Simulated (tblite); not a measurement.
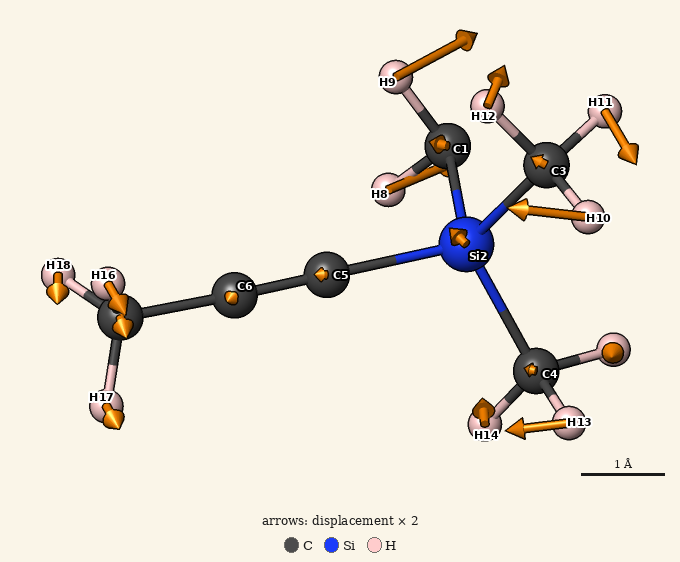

A relaxation of C6H11Si (multiplicity 2). The starting structure is drawn; orange arrows show the displacements, magnified 2 times. The two geometries are superimposed by the best rigid fit.

Style: ball-and-stick. Shown at a tilt.

The calculation used GFN2-xTB geometry optimisation, gas phase (tblite). 

> Which element moves most?

Hydrogen: up to 0.71 Å, against 0.19 Å for carbon.

> What happened in the run?

The energy falls by 20.8 kcal/mol in 99 geometry steps. The largest move after the best rigid fit is that of an H atom, 0.71 Å. Largest moves by element: H 0.71 Å, C 0.19 Å, Si 0.17 Å. Some distances before and after: C–Si 1.839 → 1.907 Å, C–H 1.127 → 1.076 Å, C–Si 1.858 → 1.906 Å, C–Si 1.899 → 1.853 Å. Among the angles between lasting bonds that change: Si–C–H 103.5° → 122.6°, Si–C–H 104.3° → 122.7°, H–C–H 102.9° → 114.7°. Among other motions, groups turn about C–Si by about 25°. The run took 0.58 s on 1 thread of Arm Neoverse V2, with other jobs on the host.
